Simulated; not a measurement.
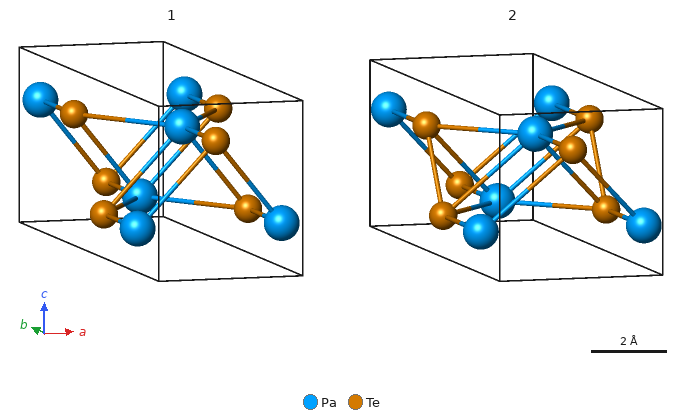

Two geometries of a crystal of PaTe (built on the CrB type) (coarse preliminary run), drawn at one scale. One is the start of a relaxation, the other its converged end. A ball-and-stick model of the conventional cell (2 times the calculation's cell), seen slightly off an axis. Lengths and directions refer to the drawn axes.

Level of theory: DFT PBE+U, scalar-relativistic, plane waves, PAW. Set-up: plane-wave cutoff 420 eV; k-point mesh 4 × 4 × 4; occupations gaussian; smearing width 0.05 eV; U Pa 2.0 eV; collinear spin; cell relaxed at fixed volume; force threshold 0.04 eV/Å; at most 40 steps.

> Which one is relaxed?

Structure 1 is the relaxed one. After 5 accepted moves (6 points after the start) the energy has fallen by 2.739 eV per cell of the calculation. The largest force component goes from 4.4 to 0.038 eV/Å. Pressure: −0.39 GPa at the start and −1.46 GPa at the end. At 1 point the geometry stayed and the basis and grid were re-selected for the new cell (energy shift of 0.6 meV per cell of the calculation at most each time). The largest moves relative to the cell, 0.56 Å, are those of Te atoms. Largest moves by element: Te 0.56 Å, Pa 0.08 Å. The drawn cell changes at constant volume: a 4.563 → 4.035 Å (−11.6 %), b 12.058 → 12.958 Å (+7.5 %), c 4.496 → 4.731 Å (+5.2 %). Some distances before and after: Te–Te 2.727 → 3.647 Å, Pa–Te 3.402 → 3.911 Å, Pa–Te 3.506 → 3.128 Å, Pa–Te 3.349 → 3.162 Å. Bonds break: Te–Te (2.73 → 3.65 Å). The space group stays Cmcm (No. 63).

The PBE+U fixed-volume relaxation behind this (4 atoms in its input) took 56 s of wall time on 2 threads of Arm Neoverse V2, with a peak memory of 0.64 GiB. Launch command: `dft run input.yaml --threads 2 --pin off --max-ram 3072MiB --backend cpu --events-out ev --progress --plain --runs-dir out`. The host was shared, so the time is rough. The program was a development build.
